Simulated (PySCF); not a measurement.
NMR shielding calculation of C₆H₉N

C₆H₉N (5-hexenenitrile), SMILES C=CCCCC#N, computed with GIAO PBE0/pcSseg-1 NMR shielding, non-relativistic, gas phase (PySCF 2.14.0).

The geometry comes from this level: GFN2-xTB, NEB image 0 of 0 to 8. It belongs to a series of runs on one base structure; here: NEB image 0 of 0 to 8. Figures and captions count atoms from 1; the log counts them from 0 in places.

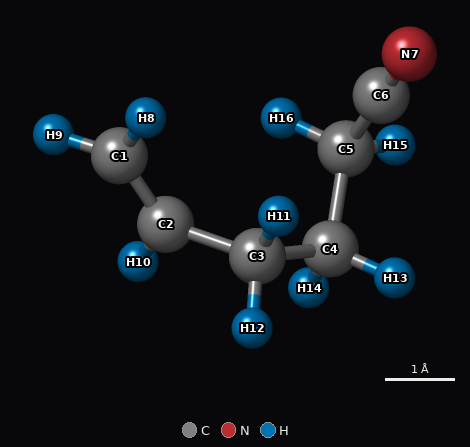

Figure 1. The structure as given in the input (ball-and-stick view, seen at a tilt; atoms are numbered from 1 in the order of the input). Bond lengths as drawn: C–C 1.32 to 1.53 Å, C–H 1.08 to 1.09 Å and C–N 1.14 Å.

**Input**
```
{"job": {"kind": "nmr", "xc": "PBE0", "basis": "pcSseg-1", "pop": false}, "charge": 0, "multiplicity": 1}
C      2.182400    -0.501700     0.717800
C      1.372500    -0.456900    -0.323100
C      0.407600     0.654500    -0.595800
C     -1.038400     0.150400    -0.635900
C     -1.475400    -0.414200     0.722300
C     -1.466000     0.608700     1.736000
N     -1.456500     1.432400     2.528700
H      2.200800     0.287300     1.452200
H      2.863200    -1.320400     0.880300
H      1.367300    -1.261500    -1.049000
H      0.502900     1.426200     0.170600
H      0.645600     1.103400    -1.564400
H     -1.700900     0.971600    -0.917600
H     -1.133300    -0.636100    -1.387800
H     -2.487300    -0.824500     0.657900
H     -0.792100    -1.210300     1.032700
```

The first line tells a small driver script what to run in PySCF; the rest is the geometry in Å.

Run on 1 CPU thread, shared host.

Launched with:
```bash
OMP_NUM_THREADS=1 python <driver script> task.json out
```

**The program's output**
```
coarse grid: 13160 points
cycle   1  E = -288.2784624798  dE =  7.833e-01  |g| = 4.858e-01  |ddm| = 3.510e+00
cycle   2  E = -288.1660367122  dE =  1.124e-01  |g| = 8.778e-01  |ddm| = 1.126e+00
cycle   3  E = -288.3342177997  dE = -1.682e-01  |g| = 1.675e-01  |ddm| = 7.205e-01
cycle   4  E = -288.3405808205  dE = -6.363e-03  |g| = 3.445e-02  |ddm| = 1.382e-01
cycle   5  E = -288.3408460304  dE = -2.652e-04  |g| = 7.185e-03  |ddm| = 3.480e-02
cycle   6  E = -288.3408573664  dE = -1.134e-05  |g| = 2.096e-03  |ddm| = 7.805e-03
cycle   7  E = -288.3408582896  dE = -9.233e-07  |g| = 8.540e-04  |ddm| = 2.321e-03
final grid: 126592 points
cycle   8  E = -288.3831366117  dE = -4.523e-05  |g| = 7.625e-03  |ddm| = 3.071e-02
cycle   9  E = -288.3831355581  dE =  1.054e-06  |g| = 7.978e-03  |ddm| = 1.296e-02
cycle  10  E = -288.3831518165  dE = -1.626e-05  |g| = 7.297e-04  |ddm| = 6.560e-03
cycle  11  E = -288.3831519015  dE = -8.506e-08  |g| = 4.140e-04  |ddm| = 8.184e-04
cycle  12  E = -288.3831519351  dE = -3.358e-08  |g| = 1.303e-04  |ddm| = 3.232e-04
cycle  13  E = -288.3831519383  dE = -3.196e-09  |g| = 5.003e-05  |ddm| = 1.028e-04
cycle  14  E = -288.3831519389  dE = -5.791e-10  |g| = 9.806e-06  |ddm| = 4.313e-05
```

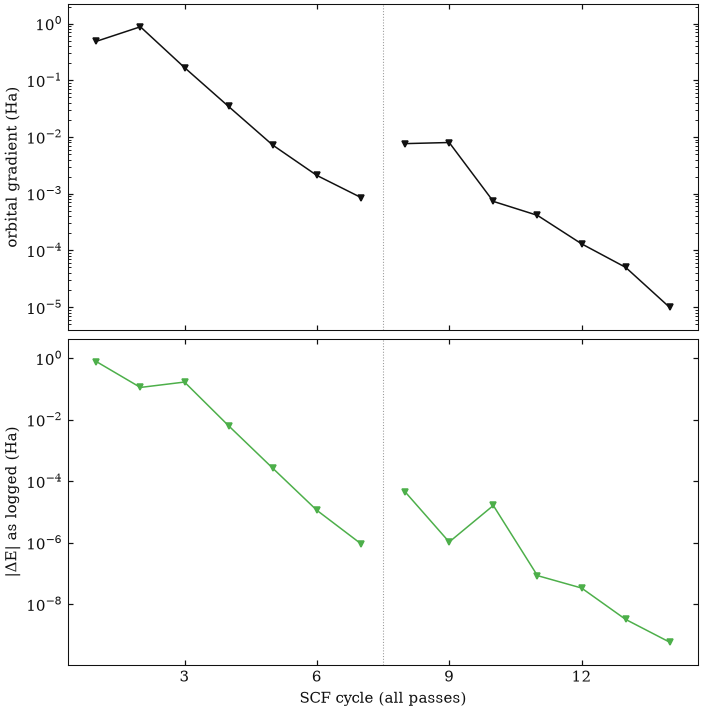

Figure 2. Convergence of the self-consistent field: orbital gradient and size of the energy change against the SCF cycle. The dotted line marks the change from a coarse to the final integration grid. The first 7 cycles use a coarse grid, the final grid takes over at cycle 8, and the field converges after 14 cycles in all.

```
converged SCF energy = -288.3831519389

GIAO shielding tensors (ppm)
atom      isotropic    diamagn.    paramagn.     s11        s22        s33       span
  0 C       60.279     254.436    -194.157    -56.196     78.865    158.167    214.362
  1 C       41.914     258.150    -216.236    -75.762     47.627    153.876    229.638
  2 C      150.531     248.748     -98.217    137.928    148.501    165.164     27.237
  3 C      158.699     248.872     -90.173    152.395    160.515    163.186     10.791
  4 C      171.756     249.858     -78.102    156.932    174.345    183.991     27.059
  5 C       62.984     261.102    -198.118    -54.825    -48.732    292.509    347.334
  6 N      -32.274     340.449    -372.723   -205.875   -194.214    303.266    509.141
  7 H       25.956      32.155      -6.199     22.225     25.601     30.043      7.819
  8 H       26.176      29.424      -3.248     22.975     25.445     30.108      7.133
  9 H       25.878      32.330      -6.452     23.315     25.915     28.405      5.090
 10 H       29.198      33.647      -4.450     26.270     28.801     32.521      6.251
 11 H       29.204      30.876      -1.672     24.656     27.536     35.419     10.763
 12 H       29.911      31.134      -1.223     25.493     28.133     36.108     10.615
 13 H       30.274      31.702      -1.428     25.669     28.405     36.748     11.079
 14 H       29.514      27.213       2.302     23.977     27.924     36.643     12.666
 15 H       29.261      30.525      -1.264     25.579     28.265     33.939      8.360
```

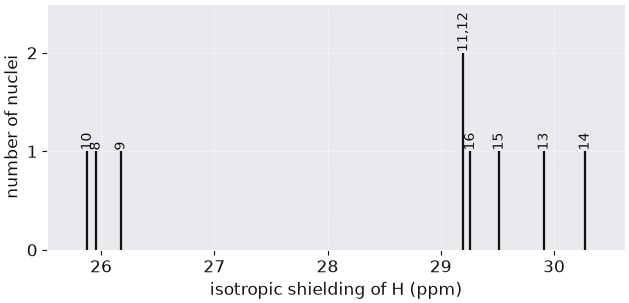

Figure 3. Isotropic shieldings of the hydrogen nuclei in this fixed geometry, labelled by atom number; shielding grows to the right, so chemical shift grows to the left. The least shielded is H10 (25.9 ppm), the most shielded H14 (30.3 ppm).

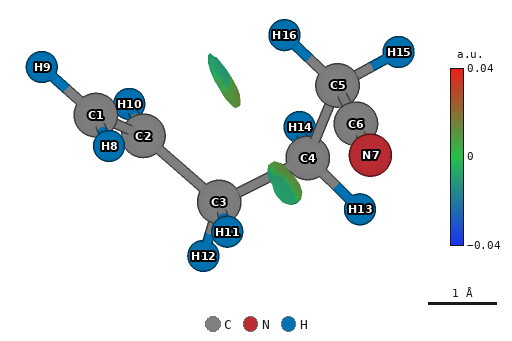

Figure 4. Non-covalent interaction (NCI) plot: the surface where the reduced density gradient is 0.5, for densities under 0.05 a.u., coloured by sign(λ₂)ρ; seen from the side.

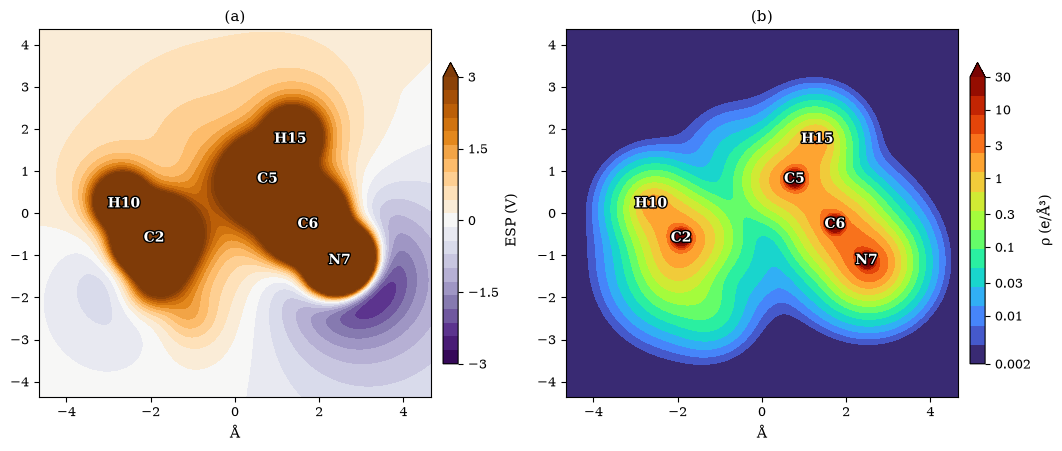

Figure 5. (a) electrostatic potential; (b) total electron density on the plane of atoms C6, C5 and H15. Atoms in the plane: C, N and H. C–H (1.08 Å): ρ at the midpoint is about 2 e/Å³. C–C (1.44 Å): ρ at the midpoint is about 1.8 e/Å³.

**Summary**

```tsv
quantity	value
outcome	converged
total energy	−288.383152 hartree
HOMO	−7.80 eV
LUMO	0.08 eV
dipole moment	3.96 D
isotropic shielding, C	41.9 to 171.8 ppm
isotropic shielding, N	−32.3 ppm
isotropic shielding, H	25.9 to 30.3 ppm
wall time	70 s
peak memory	0.75 GiB
```

Hardware used: one thread of Intel Xeon at 2.5 GHz. The machine was shared with other jobs.
